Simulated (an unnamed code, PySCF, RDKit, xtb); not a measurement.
# Solving C2H4AlI, step by step, part 2 of 2

Only the formula C2H4AlI is given. Aim: find the structure of lowest free energy at 1000 K, then its properties.

xtb, the unnamed code and PySCF; isolated molecules. The steps go on from the part before.

**11. c468a at CCSD(T)/def2-SVP**

Input file input.yaml:

```yaml
crystal:
  periodic: [false, false, false]
  atoms:
    - {symbol: C, position_ang: [-1.451734, 0.551218, 1.606989]}
    - {symbol: C, position_ang: [-0.183944, 0.309185, 1.219800]}
    - {symbol: Al, position_ang: [-2.997981, 0.180095, 0.498528]}
    - {symbol: I, position_ang: [-2.590705, -0.795027, -1.753272]}
    - {symbol: H, position_ang: [-1.583816, 0.983008, 2.612179]}
    - {symbol: H, position_ang: [0.680923, 0.525882, 1.861789]}
    - {symbol: H, position_ang: [0.050563, -0.119891, 0.236180]}
    - {symbol: H, position_ang: [-4.495993, 0.452120, 0.922721]}
basis:
  gaussian:
    orbitals: def2-SVP
correlation:
  method: ccsd_t
  frozen_orbitals: {Al: 5, C: 1, H: 0, I: 4}
```

The run is started by

```bash
$ dft run input.yaml --threads 1 --pin off --max-ram 2610MiB --events-out events.jsonl --progress --plain --runs-dir runs
```

Output, shortened:

```text
Warning: RAYON_NUM_THREADS=1 ignored (pool sized by the plan → 1); use --threads N
Functional definition: HF
  name "HF"
[...]
993 factors; integrals over basis functions are off by at most 1.2e-3 eV
[...]
mean field -16776.96188151 eV, -616.5419773122 hartree, gradient 2.4e-6 eV, S^2 0.000000; 0 other end points of the search recorded, 0 dependent functions left out; unrestricted orbitals would lower it
11 core orbitals not correlated: weight in the atoms' cores, before any rotation towards them, 1.000 or more for the frozen orbitals, at most 0.000 for the correlated occupied ones
reference -16776.96188151 eV, -616.5419773122 hartree; 16, 16 occupied and 65, 65 virtual orbitals, 993 factors
second order -12.02337046 eV of doubles, -0.00000000 eV of singles
cycle   1  -12.69156911 eV  change   -6.7e-1 eV  update   8.4e-2
[...]
cycle   9  -13.12501401 eV  change    1.5e-5 eV  update   1.6e-5
perturbative correction -0.42852713 eV, -0.0157480814 hartree
Total energy: -16790.51542264 eV, -617.0400607621 hartree
```

Run time: 29 s. Hardware: 1 thread of AMD EPYC (Zen 3), shared host; peak memory 0.35 GiB.

For c588, c468a the log finds that unrestricted Hartree-Fock orbitals lie lower, a sign to watch the closed-shell reference there.

**12. Putting it together**

Energies in kcal/mol from c588; G adds the thermal terms to the CCSD(T)/def2-SVP + MP2/def2-TZVPP - MP2/def2-SVP energy. The columns left of the relaxed level are at the tight-binding geometries.

| label | SMILES | spin | GFN2-xTB | HF/STO-3G | r2SCAN-D4/def2-SVP | r2SCAN-D4/def2-SVP, relaxed | HF/def2-SVP | MP2/def2-SVP | CCSD(T)/def2-SVP + MP2/def2-TZVPP - MP2/def2-SVP | G | share at equilibrium | T1 |
| --- | --- | --- | --- | --- | --- | --- | --- | --- | --- | --- | --- | --- |
| c588 | C=[CH][AlH][I] | singlet | 0.0 | 0.0 | 0.0 | 0.0 | 0.0 | 0.0 | 0.0 | 0.0 | 59.0 % | 0.010 |
| c468a | C=[CH][AlH][I] | singlet | 0.2 | -1.4 | -0.1 | 0.0 | 0.3 | 0.0 | -0.1 | 0.7 | 41.0 % | 0.010 |
| c152a | [I][Al]1[CH2][CH2]1 | singlet | 31.6 | 27.8 | 19.7 | 19.4 | 30.7 | 21.9 | 21.6 | 26.7 | < 0.1 % | 0.010 |

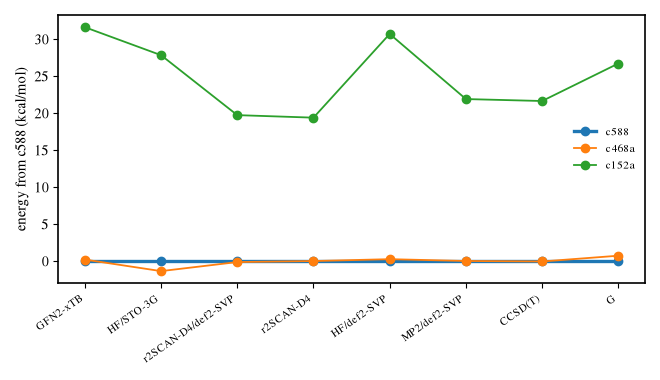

The finalists at each level, measured from c588.

Lowest found: c588, `C=[CH][AlH][I]`, a singlet of point group Cs. Bond lengths: C1–C2 1.348 Å, C1–Al3 1.935 Å, Al3–I4 2.483 Å, Al3–H5 1.582 Å, C2–H6 1.099 Å, C2–H7 1.099 Å, C1–H8 1.100 Å. Angles: C2–C1–Al3 119.2°, C1–Al3–I4 120.2°, C1–C2–H6 122.8°, C1–C2–H7 122.1°, C2–C1–H8 117.2°, Al3–C1–H8 123.6°, C1–Al3–H5 121.1°, I4–Al3–H5 118.7°, H6–C2–H7 115.1°.

```xyz
8

C     0.0817   -0.7271   -0.7001
C    -0.1528    0.4491   -1.3163
Al    1.2950   -0.7793    0.8062
I     1.7542   -2.9264    1.9652
H     2.0115    0.5324    1.3237
H    -0.8301    0.5456   -2.1765
H     0.3240    1.3844   -0.9903
H    -0.4387   -1.6125   -1.0935
```

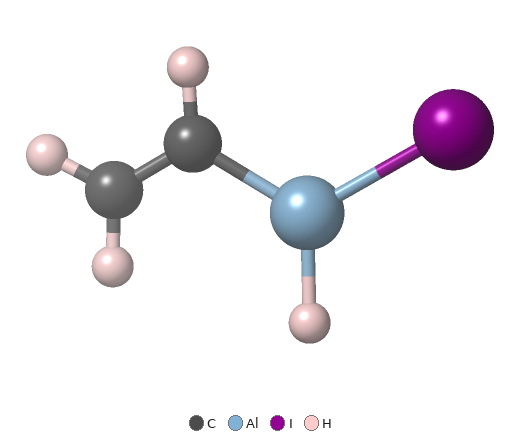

The lowest structure found, seen from a chosen angle (carbon dark grey, aluminium light blue, iodine purple, hydrogen pink).

**13. Density, orbitals and dipole (PBE0/def2-TZVPD)**

Input file input.yaml:

```yaml
crystal:
  periodic: [false, false, false]
  atoms:
    - {symbol: C, position_ang: [0.081664, -0.727078, -0.700109]}
    - {symbol: C, position_ang: [-0.152787, 0.449139, -1.316266]}
    - {symbol: Al, position_ang: [1.294997, -0.779303, 0.806199]}
    - {symbol: I, position_ang: [1.754240, -2.926380, 1.965191]}
    - {symbol: H, position_ang: [2.011531, 0.532383, 1.323681]}
    - {symbol: H, position_ang: [-0.830082, 0.545628, -2.176476]}
    - {symbol: H, position_ang: [0.324024, 1.384403, -0.990288]}
    - {symbol: H, position_ang: [-0.438727, -1.612464, -1.093452]}
basis:
  gaussian:
    orbitals: def2-TZVPD
hamiltonian:
  xc: pbe0
output: {forces: true, orbitals: {seedname: orbitals}}
```

The run is started by

```bash
$ dft run input.yaml --threads 1 --pin off --max-ram 2610MiB --events-out events.jsonl --progress --plain --runs-dir runs
```

Output, shortened:

```text
Warning: RAYON_NUM_THREADS=1 ignored (pool sized by the plan → 1); use --threads N
Functional definition: PBE0
  name "PBE0"
[...]
1305 factors; their error is unknown
[...]
mean field -16833.56080636 eV, -618.6219494365 hartree, gradient 1.6e-5 eV, S^2 0.000000; 0 other end points of the search recorded, 0 dependent functions left out
[...]
reference -16833.56084524 eV, -618.6219508653 hartree; 27, 27 occupied and 185, 185 virtual orbitals, 1305 factors
[...]
Atom 3 at     1.754240    -2.926380     1.965191 Å, force    -0.006427     0.039017    -0.018566 eV/Å
Atom 4 at     2.011531     0.532383     1.323681 Å, force    -0.015840    -0.031036    -0.010957 eV/Å
Atom 5 at    -0.830082     0.545628    -2.176476 Å, force     0.219376    -0.044035     0.282699 eV/Å
Atom 6 at     0.324024     1.384403    -0.990288 Å, force    -0.146043    -0.322584    -0.089967 eV/Å
Atom 7 at    -0.438727    -1.612464    -1.093452 Å, force     0.177426     0.286353     0.137873 eV/Å
Dipole moment:    -0.163500     0.240355    -0.267622 e Å
```

Run time: 30 s. Hardware: 1 thread of AMD EPYC (Zen 3), shared host; peak memory 0.52 GiB.

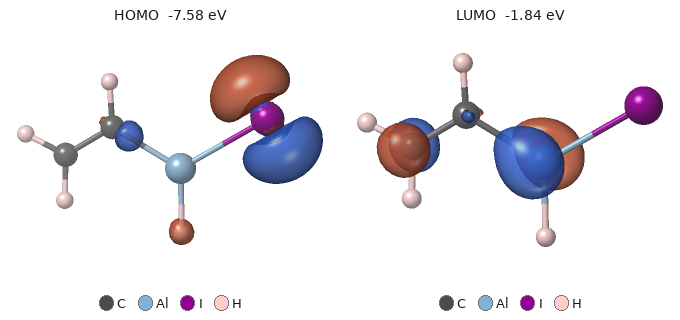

Frontier orbitals of this run, surfaces at ±0.2 Å^-3/2.

**14. Frequencies after a tight-binding relaxation (GFN2-xTB)**

Input file start.xyz:

```xyz
8
c588
C      0.081664    -0.727078    -0.700109
C     -0.152787     0.449139    -1.316266
Al     1.294997    -0.779303     0.806199
I      1.754240    -2.926380     1.965191
H      2.011531     0.532383     1.323681
H     -0.830082     0.545628    -2.176476
H      0.324024     1.384403    -0.990288
H     -0.438727    -1.612464    -1.093452
```

The run is started by

```bash
$ xtb start.xyz --gfn 2 --ohess tight
```

Output, shortened:

```text
[...]
         ::                     SUMMARY                     ::
         :::::::::::::::::::::::::::::::::::::::::::::::::::::
         :: total energy             -11.214680224442 Eh    ::
         :: gradient norm              0.000118959826 Eh/a0 ::
         :: HOMO-LUMO gap              3.973932485705 eV    ::
         ::.................................................::
         :: SCC energy               -11.345279056743 Eh    ::
         :: -> isotropic ES            0.027630662522 Eh    ::
         :: -> anisotropic ES          0.000373235813 Eh    ::
         :: -> anisotropic XC         -0.007038286899 Eh    ::
         :: -> dispersion             -0.004685462381 Eh    ::
         :: repulsion energy           0.130598832301 Eh    ::
         :: add. restraining           0.000000000000 Eh    ::
         :: total charge              -0.000000000000 e     ::
         :::::::::::::::::::::::::::::::::::::::::::::::::::::
[...]
          | TOTAL ENERGY              -11.214680224444 Eh   |
          | TOTAL ENTHALPY            -11.160062855646 Eh   |
          | TOTAL FREE ENERGY         -11.199375132172 Eh   |
          | GRADIENT NORM               0.000118906622 Eh/α |
[...]
```

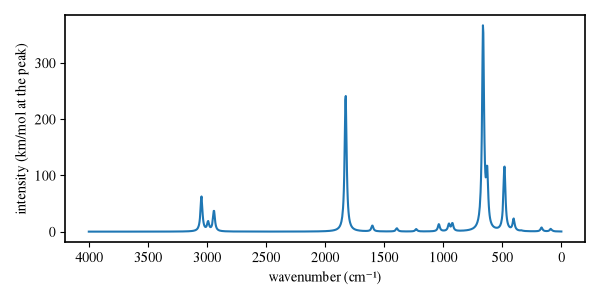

Harmonic infrared spectrum, unscaled, lines broadened by 10 cm⁻¹.

**15. Electronic excitations (TD-PBE0/def2-SVPD)**

An in-house driver calls PySCF's response routines at TD-PBE0/def2-SVPD; it has no typed input.

Output:

```text
coarse grid: 34632 points
cycle   1  E = -615.2995601064  dE = -2.833e+01  |g| = 3.618e+00  |ddm| = 1.080e+01
cycle   2  E = -598.5775440557  dE =  1.672e+01  |g| = 5.073e+00  |ddm| = 3.970e+01
cycle   3  E = -606.6433880310  dE = -8.066e+00  |g| = 3.769e+00  |ddm| = 3.920e+01
cycle   4  E = -618.3424466005  dE = -1.170e+01  |g| = 5.553e-01  |ddm| = 7.060e+00
cycle   5  E = -618.3104028177  dE =  3.204e-02  |g| = 6.171e-01  |ddm| = 1.954e+00
cycle   6  E = -618.4406536606  dE = -1.303e-01  |g| = 1.714e-01  |ddm| = 1.002e+00
cycle   7  E = -618.4475287876  dE = -6.875e-03  |g| = 7.708e-02  |ddm| = 2.828e-01
cycle   8  E = -618.4491944417  dE = -1.666e-03  |g| = 2.237e-02  |ddm| = 1.392e-01
cycle   9  E = -618.4494044752  dE = -2.100e-04  |g| = 3.732e-03  |ddm| = 5.151e-02
cycle  10  E = -618.4494098920  dE = -5.417e-06  |g| = 5.107e-04  |ddm| = 8.301e-03
final grid: 69840 points
cycle  11  E = -618.4494557107  dE =  4.181e-10  |g| = 6.174e-04  |ddm| = 4.528e-03
cycle  12  E = -618.4494555589  dE =  1.518e-07  |g| = 9.771e-04  |ddm| = 1.822e-03
cycle  13  E = -618.4494558224  dE = -2.634e-07  |g| = 1.084e-04  |ddm| = 1.097e-03
cycle  14  E = -618.4494558263  dE = -3.896e-09  |g| = 1.405e-05  |ddm| = 1.621e-04
cycle  15  E = -618.4494558263  dE = -4.911e-11  |g| = 3.314e-06  |ddm| = 2.518e-05
converged SCF energy = -618.4494558263

Static polarisability (au): isotropic 89.946, principal 66.845 79.208 123.784

Singlet excitations
state   eV       nm        f      main configurations
  1   4.4758    277.0   0.00033   H->L 0.98
  2   5.0913    243.5   0.11046   H-1->L 0.96
  3   5.3527    231.6   0.00012   H-3->L 0.95
  4   5.7750    214.7   0.00022   H-4->L 0.96
  5   5.8512    211.9   0.11843   H-2->L 0.92
  6   6.0373    205.4   0.07455   H->L+1 0.94
  7   6.2396    198.7   0.04585   H-1->L+1 0.95
  8   6.4417    192.5   0.00127   H->L+2 0.89

Triplet excitations (Tamm-Dancoff, eV): 3.8718 4.2957 4.5790
```

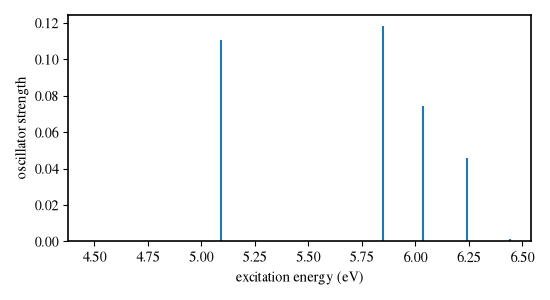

Vertical excitations as sticks.

The roots found:

| excited state | energy (eV) | strength |
| --- | --- | --- |
| 1 | 4.476 | 0.0003 |
| 2 | 5.091 | 0.1105 |
| 3 | 5.353 | 0.0001 |
| 4 | 5.775 | 0.0002 |
| 5 | 5.851 | 0.1184 |
| 6 | 6.037 | 0.0746 |
| 7 | 6.240 | 0.0459 |
| 8 | 6.442 | 0.0013 |

**16. The cation at the same geometry (PBE0/def2-TZVPD)**

Input file input.yaml:

```yaml
crystal:
  periodic: [false, false, false]
  atoms:
    - symbol: C
      position_ang: [0.081664, -0.727078, -0.700109]
    - symbol: C
      position_ang: [-0.152787, 0.449139, -1.316266]
    - symbol: Al
      position_ang: [1.294997, -0.779303, 0.806199]
    - symbol: I
      position_ang: [1.754240, -2.926380, 1.965191]
    - symbol: H
      position_ang: [2.011531, 0.532383, 1.323681]
    - symbol: H
      position_ang: [-0.830082, 0.545628, -2.176476]
    - symbol: H
      position_ang: [0.324024, 1.384403, -0.990288]
    - symbol: H
      position_ang: [-0.438727, -1.612464, -1.093452]
basis:
  gaussian:
    orbitals: def2-TZVPD
total_charge: 1
magnetization:
  spin_polarized: true
  initial_magnetization: 1
hamiltonian:
  xc: {name: PBE0}
```

The run is started by

```bash
$ dft run input.yaml --threads 1 --pin off --max-ram 2610MiB --events-out events.jsonl --progress --plain --runs-dir runs
```

Output, shortened:

```text
Warning: RAYON_NUM_THREADS=1 ignored (pool sized by the plan → 1); use --threads N
[... 2 set-up lines as earlier in the session ...]
[...]
1305 factors; their error is unknown
[...]
mean field -16824.03472752 eV, -618.2718724960 hartree, gradient 7.4e-6 eV, S^2 0.757454; 7 other end points of the search recorded, 0 dependent functions left out
reference -16824.03475899 eV, -618.2718736526 hartree; 27, 26 occupied and 185, 186 virtual orbitals, 1305 factors
Total energy: -16824.03475899 eV, -618.2718736526 hartree
```

It took 3 min on 1 thread of AMD EPYC (Zen 3), shared host; peak memory 0.94 GiB.

Difference from the parent: 9.53 eV.

**17. The anion at the same geometry (PBE0/def2-TZVPD)**

Edit input.yaml of step 16 so:

```diff
@@ -20,9 +20,6 @@
 basis:
-  gaussian:
-    orbitals: def2-TZVPD
-total_charge: 1
-magnetization:
-  spin_polarized: true
-  initial_magnetization: 1
-hamiltonian:
-  xc: {name: PBE0}
+  gaussian: {orbitals: def2-TZVPD}
+total_charge: -1
+magnetization: {spin_polarized: true, initial_magnetization: 1}
+hamiltonian: {xc: {name: PBE0}}
+scf: {lower_state_search: off}
```

The run is started by

```bash
$ dft run input.yaml --threads 1 --pin off --max-ram 2610MiB --events-out events.jsonl --progress --plain --runs-dir runs
```

Output, shortened:

```text
Warning: RAYON_NUM_THREADS=1 ignored (pool sized by the plan → 1); use --threads N
[... 2 set-up lines as earlier in the session ...]
[...]
1305 factors; their error is unknown
[...]
mean field -16833.92969610 eV, -618.6355058844 hartree, gradient 3.3e-6 eV, S^2 0.764699; 0 other end points of the search recorded, 0 dependent functions left out
reference -16833.92974637 eV, -618.6355077318 hartree; 28, 27 occupied and 184, 185 virtual orbitals, 1305 factors
Total energy: -16833.92974637 eV, -618.6355077318 hartree
Checks for a lower state left out: stability, starts, cluster_reference, orbital_swaps, neighbouring_geometries, increment
```

It took 33 s on 1 thread of AMD EPYC (Zen 3), shared host; peak memory 0.56 GiB.

Parent less the species with the added electron: 0.37 eV.

**18. The triplet at the same geometry (PBE0/def2-TZVPD)**

Input file input.yaml:

```yaml
crystal:
  periodic: [false, false, false]
  atoms:
    - {symbol: C, position_ang: [0.081664, -0.727078, -0.700109]}
    - {symbol: C, position_ang: [-0.152787, 0.449139, -1.316266]}
    - {symbol: Al, position_ang: [1.294997, -0.779303, 0.806199]}
    - {symbol: I, position_ang: [1.754240, -2.926380, 1.965191]}
    - {symbol: H, position_ang: [2.011531, 0.532383, 1.323681]}
    - {symbol: H, position_ang: [-0.830082, 0.545628, -2.176476]}
    - {symbol: H, position_ang: [0.324024, 1.384403, -0.990288]}
    - {symbol: H, position_ang: [-0.438727, -1.612464, -1.093452]}
basis:
  gaussian: {orbitals: def2-TZVPD}
magnetization: {spin_polarized: true, initial_magnetization: 2}
hamiltonian: {xc: pbe0}
```

The run is started by

```bash
$ dft run input.yaml --threads 1 --pin off --max-ram 2610MiB --events-out events.jsonl --progress --plain --runs-dir runs
```

Output, shortened:

```text
Warning: RAYON_NUM_THREADS=1 ignored (pool sized by the plan → 1); use --threads N
[... 2 set-up lines as earlier in the session ...]
[...]
1305 factors; their error is unknown
[...]
mean field -16829.75531779 eV, -618.4821003110 hartree, gradient 2.7e-5 eV, S^2 2.007692; 2 other end points of the search recorded, 0 dependent functions left out
reference -16829.75535764 eV, -618.4821017752 hartree; 28, 26 occupied and 184, 186 virtual orbitals, 1305 factors
Total energy: -16829.75535764 eV, -618.4821017752 hartree
```

Wall time 60 s (1 thread of AMD EPYC (Zen 3), shared host); peak memory 0.65 GiB.

It lies 3.81 eV above the singlet.

**19. Results**

What follows sums up all 2 parts.

| quantity | value |
| --- | --- |
| lowest structure found | C=[CH][AlH][I], singlet, Cs |
| next finalist | C=[CH][AlH][I], singlet, 0.7 kcal/mol higher in G |
| share at equilibrium, among the finalists | 59.0 % |
| funnel | 66 starts, 42 minima at GFN2-xTB, 15 screening runs, 4 relaxed, 3 ranked |
| harmonic wavenumbers, lowest and highest (r2SCAN-D4/def2-SVP) | 67 and 3182 cm⁻¹ |
| rotational constants, same geometry | 0.6092, 0.03216, 0.03054 cm⁻¹ |
| dipole moment (PBE0/def2-TZVPD) | 1.90 D |
| HOMO energy (PBE0/def2-TZVPD) | -7.58 eV |
| LUMO energy (PBE0/def2-TZVPD) | -1.84 eV |
| HOMO–LUMO gap (PBE0/def2-TZVPD) | 5.73 eV |
| lowest excitation (TD-PBE0/def2-SVPD) | 4.48 eV (f = 0.000) |
| strongest of the states computed, same level | 5.85 eV (f = 0.118) |
| lowest triplet excitation, same level, Tamm-Dancoff | 3.87 eV |
| vertical ionisation energy | 9.53 eV |
| vertical electron affinity | 0.37 eV |
| vertical triplet less singlet | +3.81 eV |

In words: `C=[CH][AlH][I]` comes out lowest. The next finalist is drawn with the same bonds. At 0.7 kcal/mol the two aren't resolved. The thermal terms turn the order: in electronic energy alone `C=[CH][AlH][I]` is lowest. GFN2-xTB, HF/STO-3G, r2SCAN-D4/def2-SVP, r2SCAN-D4/def2-SVP, relaxed, HF/def2-SVP and MP2/def2-SVP already put its bonding pattern lowest among the structures in one piece. Spin-orbit coupling, which matters for elements this heavy, is left out. The search is not exhaustive (a finite list of starts, one conformer a finalist), so a lower isomer can't be ruled out. Patterns outside the rules of the enumeration were met only by chance.
